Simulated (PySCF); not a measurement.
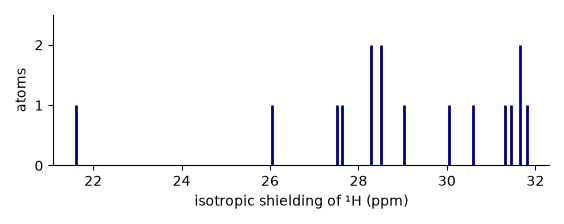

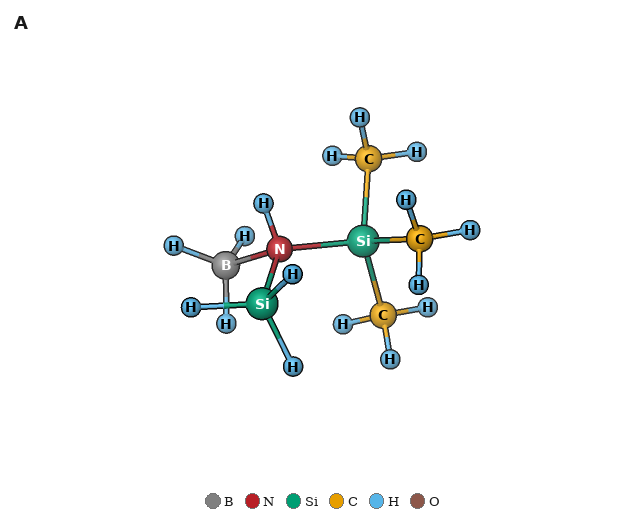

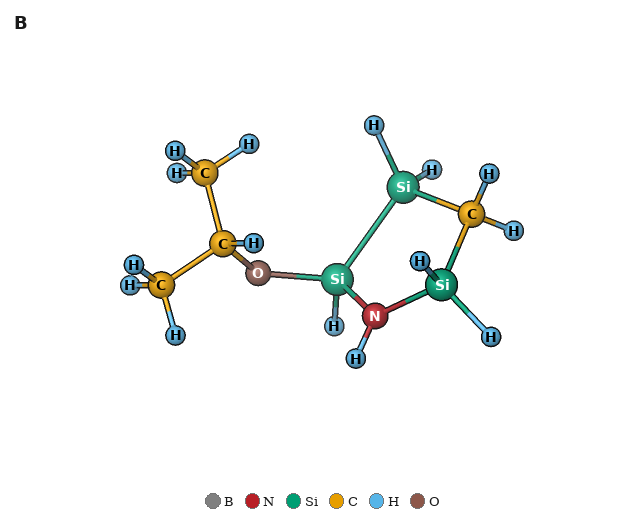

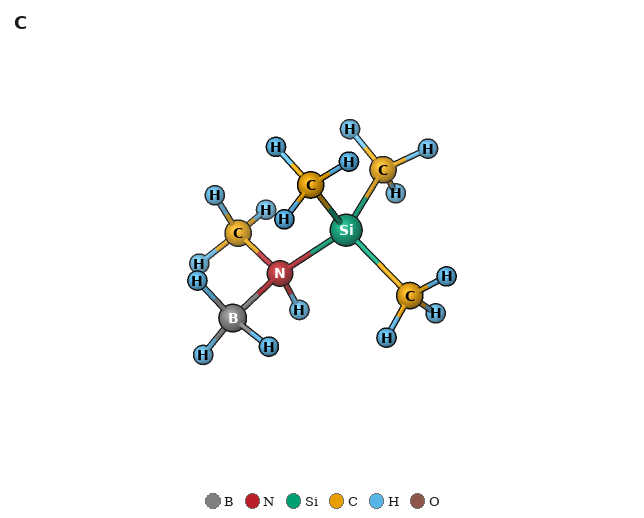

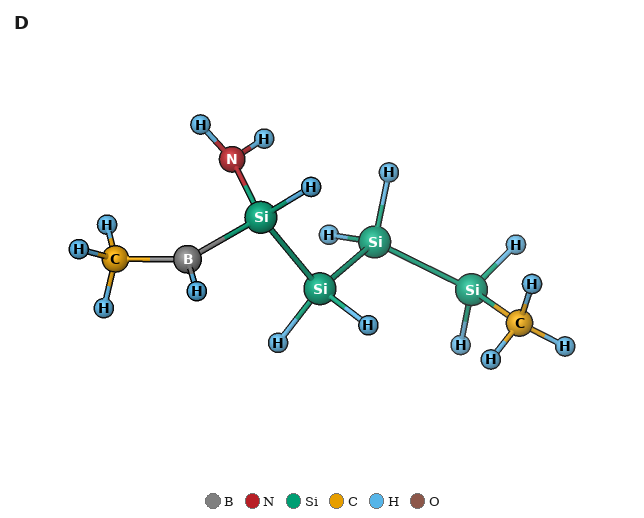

The sticks are computed shieldings of one of the molecules, for one fixed geometry (GFN2-xTB) with near-equal lines merged to their mean. Low shielding means a high chemical shift. Method: GIAO PBE0/pcSseg-1 NMR shielding, non-relativistic, gas phase (PySCF 2.14.0).

**Which molecule gives this pattern?**

D, `CB[Si@H](N)[SiH2][SiH2][SiH2]C`. Its 16 H atoms give lines at 21.61, 26.05, 27.51, 27.62, 28.28 (2 atoms), 28.50 (2 atoms), 29.03, 30.05, 30.58, 31.31, 31.46, 31.65 (2 atoms), 31.81 ppm.

The geometry is semi-empirical. Around B, Si such bond lengths and angles can be off by a tenth of an ångström or more and by several degrees, and values that hang on the shape move with them.

Time and hardware: 4 timed runs behind this (PBE0/pcSseg-1 NMR shielding; inputs of 23 to 24 atoms) took 71 s to 2 min of wall time each, on one thread of Arm Neoverse N1. The hosts were shared with other jobs.
